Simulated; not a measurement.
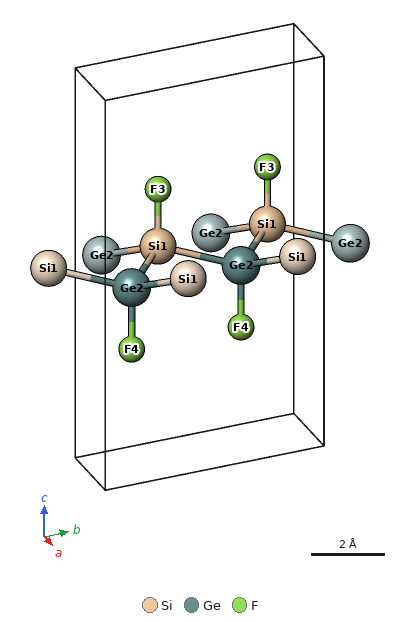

**Figure 1.** The structure (ball-and-stick view of the 1 × 2 repeat of the cell, with the vacuum cut short, seen slightly off an axis; neighbours outside the cell are drawn fainter; atoms are numbered from 1 in the order of the input). An atom can appear more than once, as a periodic image. Near neighbours in the periodic cell (some may lie outside the picture): Si has 1 F at 1.61 Å and 3 Ge at 2.42 Å; Ge has 1 F at 1.74 Å and 3 Si at 2.42 Å; F has 1 Si at 1.61 Å; F has 1 Ge at 1.74 Å.

**GeSiF₂: single-point calculation (part 1 of 2)**

System: GeSiF₂ (slab, 4 atoms in the cell).
Method: DFT, HSE06 with spin-orbit coupling, plane waves, PAW (unnamed code).

The geometry comes from this level: r2SCAN. Figures and captions count atoms from 1; the log counts them from 0 in places.

Log:
```
scf.n_extra_bands = 10 over 32 filled bands (N_el = 32.0): the run solves 42 bands
Engine: dft, aarch64-unknown-linux-gnu
Pseudopotentials: kind: paw_fr
Pseudopotential: Si, paw_fr, valence charge 4, recommended cutoff 420 eV (normal), Si.paw#standard-fr
Pseudopotential: Ge, paw_fr, valence charge 14, recommended cutoff 420 eV (normal), Ge.paw#standard-fr
Pseudopotential: F, paw_fr, valence charge 7, recommended cutoff 420 eV (normal), F.paw#standard-fr
Functional definition: HSE06
  parameter a = 0.25
  parameter omega = 0.11/bohr
  exchange = pbe_x - a*pbe_x_sr(omega) + a*exact_x_sr(omega)
  correlation = pbe_c
davidson cushion auto → on  (no smearing: the cushion is to keep the highest requested band from converging to the state above it; pin scf.eigensolver.cushion to override)
non-collinear run that drives no moment, with spin-orbit: no starting moment large enough to seed its density (crystal.atoms[].spin), no starting occupations that ask for one, no magnetisation constraint and no magnetic field, so the semilocal B_xc is pinned to zero
Crystal: 4 atoms, lattice volume = 445.226 Å³
Basis set: ecut = 420 eV, 8745 PW (Γ)
Bands: 42, of which v1, the nominal top of the filled ones, is band 32 counted from 1 (31 counted from 0)
Symmetry: 6 space group operations + 6 with time reversal
Magnetic group: BNS 156.50 (UNI 1280), of the structure as read, at distance tolerance 7.6e-5 Å
k-points: 7 of 36 (time reversal used)
Projection manifold: j_resolved (fully-relativistic pseudo-atomic orbitals)
Non-local potential: Si, projectors of the file, l = 0: 2, l = 1: 4, l = 2: 4
Non-local potential: Ge, projectors of the file, l = 0: 2, l = 1: 4, l = 2: 6, l = 3: 2
Non-local potential: F, projectors of the file, l = 0: 2, l = 1: 4, l = 2: 2
PAW form: soft (Blöchl's): semilocal exchange-correlation on the pseudo side does not see the compensation charge
PAW frozen core: Si, regenerated for the run's functional, and the local potential with it (the file was generated under x = pbe(κ = 0.804, μ = 0.2195149727645171), c = pbe(β = 0.06672455060314922))
PAW frozen core: Ge, regenerated for the run's functional, and the local potential with it (the file was generated under x = pbe(κ = 0.804, μ = 0.2195149727645171), c = pbe(β = 0.06672455060314922))
PAW frozen core: F, regenerated for the run's functional, and the local potential with it (the file was generated under x = pbe(κ = 0.804, μ = 0.2195149727645171), c = pbe(β = 0.06672455060314922))
PAW one-centre angular grid: Si, 110 points (default); XC on 64 Gauss nodes
PAW one-centre angular grid: Ge, 590 points (default); XC on 205 of its mesh's 2687 points in the sphere
PAW one-centre angular grid: F, 110 points (default); XC on 64 Gauss nodes
Initial density: superposition of atomic densities (neutral atoms: chi_scale 0, normalization atom)
Initial wavefunctions: pseudopotential atomic-orbital guess
Functional: x = pbe(κ = 0.804, μ = 0.2195149727645171), c = pbe(β = 0.06672455060314922), warm-up for x = pbe(κ = 0.804, μ = 0.2195149727645171) + 0.25 (exact − pbe) at short range (hse, ω = 0.20786987370883472 Å⁻¹), c = pbe(β = 0.06672455060314922); HSE06 as pw.x's `hse` composes it (authors' and Libxc's form: `xc: wpbeh`)
iter 1 solved again at ethr=1.61e-2 eV; its pass at ethr=1.00e-1 eV (dr2=5.15e0 eV) is discarded
SCF iter   1: F=—  HF=-6549.443272 eV  |F-HF|=—  |Δ(HF+E_count)|=         —  Δρ=3.57e-2  dr2=5.10e0  dr2_m=0.00e0 (ungated)  ethr=1.61e-2  |M|=0.00e0 ∫|m|=0.00e0 μB  |m|>n=0.0e0 m-floor=0.0e0 τ_xc=0.0e0  β_m=0.30  ⟨swp⟩=4.1  Hψ=1873  notcnv=0
preconditioner: auto → none  [insulator: Δε(μ)=0.751 eV  Ē_g=11.363 eV  n_scr=16 (ndim 8)  ℏωp=7.5 eV  f_vac=0.799]
SCF iter   2: F=—  HF=-6548.137820 eV  |F-HF|=—  |Δ(HF+E_count)|=    1.31e0  Δρ=1.48e-2  dr2=5.53e-1  dr2_m=0.00e0 (ungated)  ethr=1.59e-2  |M|=0.00e0 ∫|m|=0.00e0 μB  |m|>n=0.0e0 m-floor=0.0e0 τ_xc=0.0e0  β_m=0.33  ⟨swp⟩=4.6  Hψ=747  notcnv=0  defer=6
SCF iter   3: F=—  HF=-6548.107702 eV  |F-HF|=—  |Δ(HF+E_count)|=   3.01e-2  Δρ=9.07e-3  dr2=1.95e-1  dr2_m=0.00e0 (ungated)  ethr=1.73e-3  |M|=0.00e0 ∫|m|=0.00e0 μB  |m|>n=0.0e0 m-floor=0.0e0 τ_xc=0.0e0  β_m=0.48  ⟨swp⟩=4.3  Hψ=765  notcnv=0  defer=7
SCF iter   4: F=—  HF=-6548.131358 eV  |F-HF|=—  |Δ(HF+E_count)|=   2.37e-2  Δρ=5.77e-3  dr2=1.85e-1  dr2_m=0.00e0 (ungated)  ethr=6.08e-4  |M|=0.00e0 ∫|m|=0.00e0 μB  |m|>n=0.0e0 m-floor=0.0e0 τ_xc=0.0e0  β_m=0.39  ⟨swp⟩=4.9  Hψ=839  notcnv=0  defer=8
iter 5 solved again at ethr=8.23e-6 eV; its pass at ethr=5.78e-4 eV (dr2=2.63e-3 eV) is discarded
SCF iter   5: F=—  HF=-6548.096343 eV  |F-HF|=—  |Δ(HF+E_count)|=   3.50e-2  Δρ=8.10e-4  dr2=2.45e-3  dr2_m=0.00e0 (ungated)  ethr=8.23e-6  |M|=0.00e0 ∫|m|=0.00e0 μB  |m|>n=0.0e0 m-floor=0.0e0 τ_xc=0.0e0  β_m=0.46  ⟨swp⟩=5.4  Hψ=1736  notcnv=0  defer=8
SCF iter   6: F=—  HF=-6548.095857 eV  |F-HF|=—  |Δ(HF+E_count)|=   4.85e-4  Δρ=3.12e-4  dr2=2.20e-4  dr2_m=0.00e0 (ungated)  ethr=7.65e-6  |M|=0.00e0 ∫|m|=0.00e0 μB  |m|>n=0.0e0 m-floor=0.0e0 τ_xc=0.0e0  β_m=0.53  ⟨swp⟩=4.0  Hψ=826  notcnv=0  defer=1
SCF iter   7: F=—  HF=-6548.095938 eV  |F-HF|=—  |Δ(HF+E_count)|=   8.12e-5  Δρ=1.42e-4  dr2=8.53e-5  dr2_m=0.00e0 (ungated)  ethr=6.87e-7  |M|=0.00e0 ∫|m|=0.00e0 μB  |m|>n=0.0e0 m-floor=0.0e0 τ_xc=0.0e0  β_m=0.58  ⟨swp⟩=4.9  Hψ=938  notcnv=0
SCF iter   8: F=-6548.095915 eV  HF=-6548.095917 eV  |F-HF|=2.00e-6  |Δ(HF+E_count)|=   2.19e-5  Δρ=3.74e-5  dr2=4.11e-6  dr2_m=0.00e0 (ungated)  ethr=2.67e-7  |M|=0.00e0 ∫|m|=0.00e0 μB  |m|>n=0.0e0 m-floor=0.0e0 τ_xc=0.0e0  ⟨swp⟩=3.3  Hψ=734  notcnv=0  defer=1
SCF 1 stopped early in 8 iterations: F = -6548.095915 eV  dr2 = 4.11e-6
  greatest PAW one-centre occupation: 0.998 electrons in one spin orbital (limit 2), on the Ge atom at site 1 (counted from 0), in its partial waves of l = 2
Projection manifold: j_resolved (fully-relativistic pseudo-atomic orbitals)
Initial density: handed on by an earlier stage of this run
Initial wavefunctions: those handed on with the density
Functional: x = pbe(κ = 0.804, μ = 0.2195149727645171) + 0.25 (exact − pbe) at short range (hse, ω = 0.20786987370883472 Å⁻¹), c = pbe(β = 0.06672455060314922); HSE06 as pw.x's `hse` composes it (authors' and Libxc's form: `xc: wpbeh`)
Exchange kernel: α = 0.2500, screened, ω = 0.2079 Å⁻¹, Wigner–Seitz truncation, v(0) = 1046.8001 eV·Å³, q-mesh 6×6×1, nearest image of the exchange supercell L = 24.24 Å, pair-density grid 24×24×150, without the augmentation charges, whose exchange is taken in its separable form by FFT convolution over the k-point mesh (sized by the pseudopotential files, 24×24×216 at the most)
Frozen-core exchange: fock
SCF iter   1: F=—  HF=-6548.216214 eV  |F-HF|=—  |Δ(HF+E_count)|=         —  Δρ=4.18e-3  dr2=7.45e-2  dr2_m=0.00e0 (ungated)  ethr=1.29e-7  |M|=0.00e0 ∫|m|=0.00e0 μB  |m|>n=0.0e0 m-floor=0.0e0 τ_xc=0.0e0  β_m=0.30  ⟨swp⟩=17.7  Hψ=2118  notcnv=8
preconditioner: auto → none  [insulator: Δε(μ)=1.391 eV  Ē_g=12.077 eV  n_scr=16 (ndim 8)  ℏωp=7.5 eV  f_vac=0.812]
SCF iter   2: F=—  HF=-6548.189274 eV  |F-HF|=—  |Δ(HF+E_count)|=   2.69e-2  Δρ=1.72e-3  dr2=6.89e-3  dr2_m=0.00e0 (ungated)  ethr=1.29e-7  |M|=0.00e0 ∫|m|=0.00e0 μB  |m|>n=0.0e0 m-floor=0.0e0 τ_xc=0.0e0  β_m=0.42  ⟨swp⟩=7.7  Hψ=1555  notcnv=0  defer=14
SCF iter   3: F=—  HF=-6548.197725 eV  |F-HF|=—  |Δ(HF+E_count)|=   8.45e-3  Δρ=7.50e-4  dr2=9.11e-4  dr2_m=0.00e0 (ungated)  ethr=1.29e-7  |M|=0.00e0 ∫|m|=0.00e0 μB  |m|>n=0.0e0 m-floor=0.0e0 τ_xc=0.0e0  β_m=0.42  ⟨swp⟩=7.1  Hψ=1451  notcnv=0  defer=14
SCF iter   4: F=—  HF=-6548.197411 eV  |F-HF|=—  |Δ(HF+E_count)|=   3.14e-4  Δρ=2.58e-4  dr2=1.12e-4  dr2_m=0.00e0 (ungated)  ethr=1.29e-7  |M|=0.00e0 ∫|m|=0.00e0 μB  |m|>n=0.0e0 m-floor=0.0e0 τ_xc=0.0e0  β_m=0.56  ⟨swp⟩=4.6  Hψ=1076  notcnv=0  defer=2
SCF iter   5: F=—  HF=-6548.197627 eV  |F-HF|=—  |Δ(HF+E_count)|=   2.16e-4  Δρ=6.32e-5  dr2=1.70e-5  dr2_m=0.00e0 (ungated)  ethr=1.29e-7  |M|=0.00e0 ∫|m|=0.00e0 μB  |m|>n=0.0e0 m-floor=0.0e0 τ_xc=0.0e0  β_m=0.56  ⟨swp⟩=5.3  Hψ=1065  notcnv=0  defer=8
SCF iter   6: F=-6548.197620 eV  HF=-6548.197620 eV  |F-HF|=5.91e-7  |Δ(HF+E_count)|=   6.74e-6  Δρ=2.24e-5  dr2=2.95e-6  dr2_m=0.00e0 (ungated)  ethr=4.72e-8  |M|=0.00e0 ∫|m|=0.00e0 μB  |m|>n=0.0e0 m-floor=0.0e0 τ_xc=0.0e0  ⟨swp⟩=4.3  Hψ=885  notcnv=0  defer=2
SCF 2 stopped early in 6 iterations: F = -6548.197620 eV  dr2 = 2.95e-6
hybrid outer 1: dexx = +1.314e-2 eV, tail = 5.21e-5 eV
Projection manifold: j_resolved (fully-relativistic pseudo-atomic orbitals)
Exchange kernel: α = 0.2500, screened, ω = 0.2079 Å⁻¹, Wigner–Seitz truncation, v(0) = 1046.8001 eV·Å³, q-mesh 6×6×1, nearest image of the exchange supercell L = 24.24 Å, pair-density grid 24×24×150, without the augmentation charges, whose exchange is taken in its separable form by FFT convolution over the k-point mesh (sized by the pseudopotential files, 24×24×216 at the most)
Frozen-core exchange: fock
SCF iter   1: F=—  HF=-6548.197975 eV  |F-HF|=—  |Δ(HF+E_count)|=         —  Δρ=2.68e-5  dr2=1.51e-6  dr2_m=0.00e0 (ungated)  ethr=8.14e-7  |M|=0.00e0 ∫|m|=0.00e0 μB  |m|>n=0.0e0 m-floor=0.0e0 τ_xc=0.0e0  β_m=0.30  ⟨swp⟩=4.7  Hψ=694  notcnv=0
preconditioner: auto → none  [insulator: Δε(μ)=1.449 eV  Ē_g=11.919 eV  n_scr=16 (ndim 8)  ℏωp=7.5 eV  f_vac=0.814]
SCF iter   2: F=—  HF=-6548.197976 eV  |F-HF|=—  |Δ(HF+E_count)|=   9.46e-7  Δρ=1.41e-5  dr2=4.33e-7  dr2_m=0.00e0 (ungated)  ethr=3.60e-9  |M|=0.00e0 ∫|m|=0.00e0 μB  |m|>n=0.0e0 m-floor=0.0e0 τ_xc=0.0e0  β_m=0.55  ⟨swp⟩=5.0  Hψ=1243  notcnv=0  defer=10
SCF iter   3: F=—  HF=-6548.197976 eV  |F-HF|=—  |Δ(HF+E_count)|=   6.28e-7  Δρ=7.90e-6  dr2=1.11e-7  dr2_m=0.00e0 (ungated)  ethr=1.10e-9  |M|=0.00e0 ∫|m|=0.00e0 μB  |m|>n=0.0e0 m-floor=0.0e0 τ_xc=0.0e0  β_m=0.55  ⟨swp⟩=5.7  Hψ=993  notcnv=0  defer=6
SCF iter   4: F=-6548.197976 eV  HF=-6548.197976 eV  |F-HF|=1.69e-8  |Δ(HF+E_count)|=   1.71e-8  Δρ=3.25e-6  dr2=1.97e-8  dr2_m=0.00e0 (ungated)  ethr=3.21e-10  |M|=0.00e0 ∫|m|=0.00e0 μB  |m|>n=0.0e0 m-floor=0.0e0 τ_xc=0.0e0  ⟨swp⟩=3.6  Hψ=743  notcnv=0  defer=4
SCF 3 converged in 4 iterations: F = -6548.197976 eV  dr2 = 1.97e-8
```

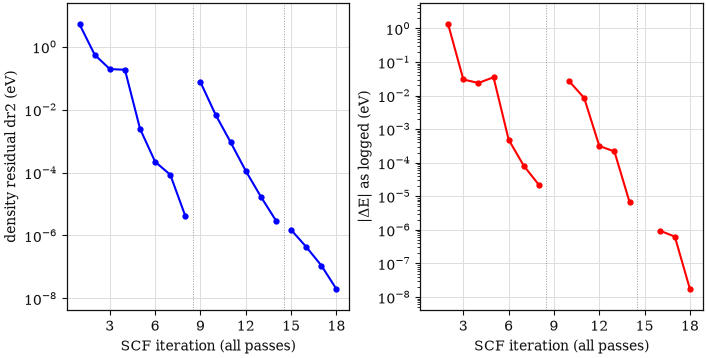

**Figure 2.** Convergence of the self-consistent field: density residual dr2 and size of the energy change against the SCF iteration. The run starts with a semilocal functional; after that each stretch between dotted lines is one SCF of the hybrid functional between two exact rebuilds of the exchange operator by the outer loop. Early passes are stopped at a loose threshold. The passes take 8, 6 and 4 iterations.
